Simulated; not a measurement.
## Electronic structure of CH3AlSe in real space

The calculation's input:

```
crystal:
  periodic: [false, false, false]
  atoms:
    - { symbol: C, position_ang: [-0.26657, 0.01944, -0.78144] }
    - { symbol: Al, position_ang: [0.26342, 0.40143, 1.05081] }
    - { symbol: Se, position_ang: [0.49561, -1.73049, 0.33832] }
    - { symbol: H, position_ang: [-1.26978, -0.26658, -1.09637] }
    - { symbol: H, position_ang: [0.38497, 0.10094, -1.65093] }
    - { symbol: H, position_ang: [0.39235, 1.47526, 2.1396] }
magnetization:
  spin_polarized: true
basis:
  gaussian: { orbitals: def2-SVP }
hamiltonian:
  xc: pbe0
  dispersion: d4
relax:
  f_tol: 0.02
  max_steps: 50
output:
  orbitals: {}
```

Command:

```sh
dft run input.yaml --threads 2 --pin off --max-ram 3072MiB --backend cpu --events-out ev --progress --plain --runs-dir out
```

The fields are those of the relaxed geometry.

All numbers below come from UKS PBE0-D4/def2-SVP.

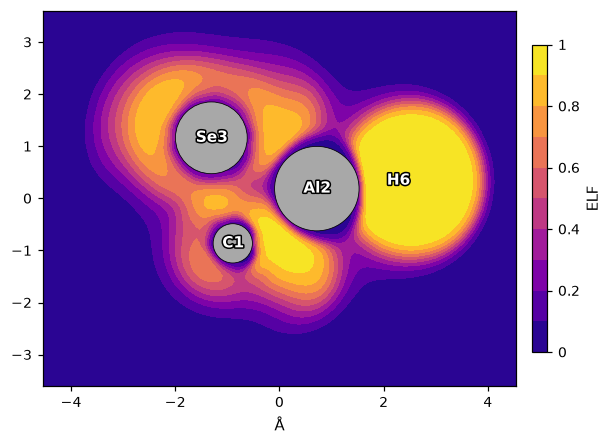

Figure 1. ELF on the plane of atoms Al2, C1 and Se3. Grey discs cover the atomic cores.

Question: What does the map show?

Answer: Atoms in the plane: C, Al, Se and H.
C–Al (1.93 Å): the ELF peaks at about 0.95 in the valence shell of C, 0.7 Å from its nucleus, and is about 0.75 at the midpoint.
C–Se (2.07 Å): the ELF peaks at about 0.80 between the atoms; localised, covalent bonding.
Al–Se (2.25 Å): the ELF peaks at about 0.75 in the valence shell of Se, 1.1 Å from its nucleus, and is about 0.70 at the midpoint.
Al–H (1.57 Å): the ELF climbs to about 1 towards the hydrogen.
The ELF also peaks beside Se3, away from the bonds: lone-pair regions.

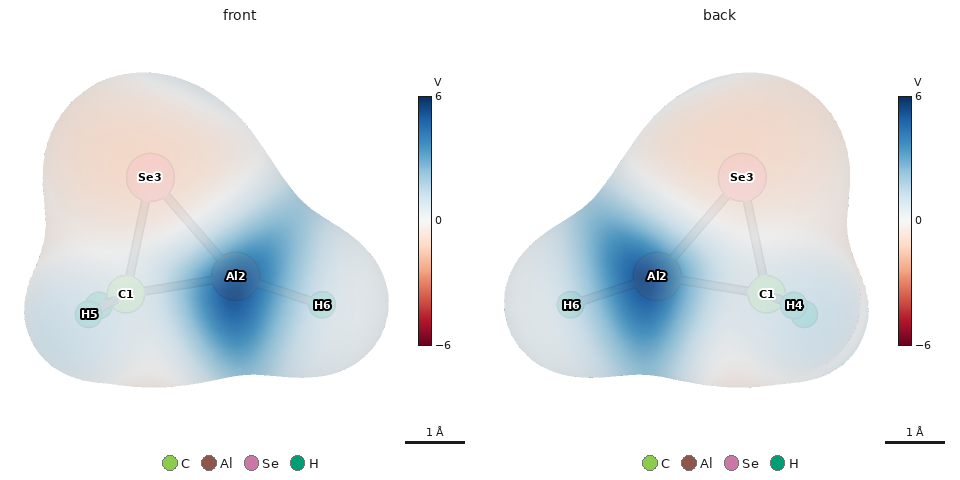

Figure 2. The electrostatic potential painted on the density surface at 0.004 e/bohr³, seen from the front and from behind; the colour scale runs from red (negative) to blue (positive).

Question: Describe the electrostatic potential map.

Answer: The most negative region (about −1.0 V) lies over Se3, the most positive (about +4.9 V) over Al2.

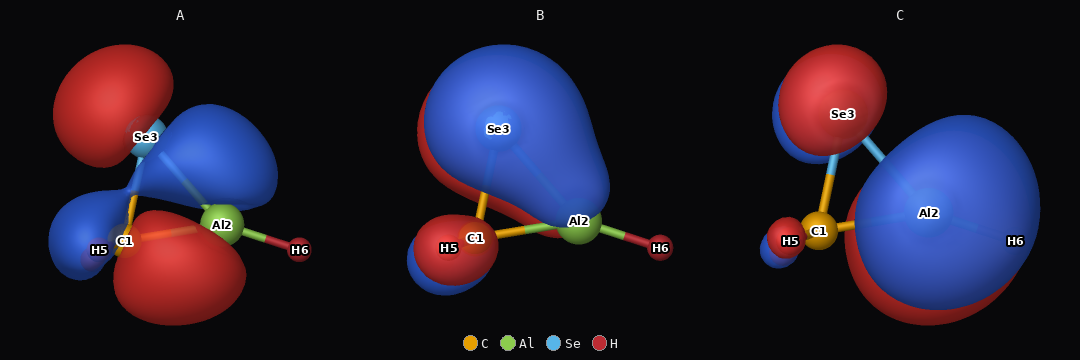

Figure 3. Three frontier orbitals at ±0.08 Å⁻³ᐟ² (red and blue are the two phases), in no order.

Question: Order the three orbitals by energy and name them.

Answer: A is the HOMO−1 (−6.94 eV). Its weight (Hirshfeld) is mainly on Se3 (about 45 %), C1 (about 25 %) and Al2 (about 25 %). B is the HOMO (−6.57 eV). Its weight (Hirshfeld) is mainly on Se3 (about 80 %) and Al2 (about 10 %); largely a lone pair of Se3. C is the LUMO (−1.32 eV). Its weight (Hirshfeld) is mainly on Al2 (about 75 %) and Se3 (about 15 %).

Question: What is the HOMO–LUMO gap?

Answer: 5.25 eV between the orbital energies.

Time and hardware: the PBE0-D4/def2-SVP relaxation behind this (6 atoms in its input) took 11 s of wall time on 2 threads of Intel Xeon Platinum 8488C (Sapphire Rapids), with a peak memory of 0.24 GiB. The host was shared with other jobs. The program was a development build.
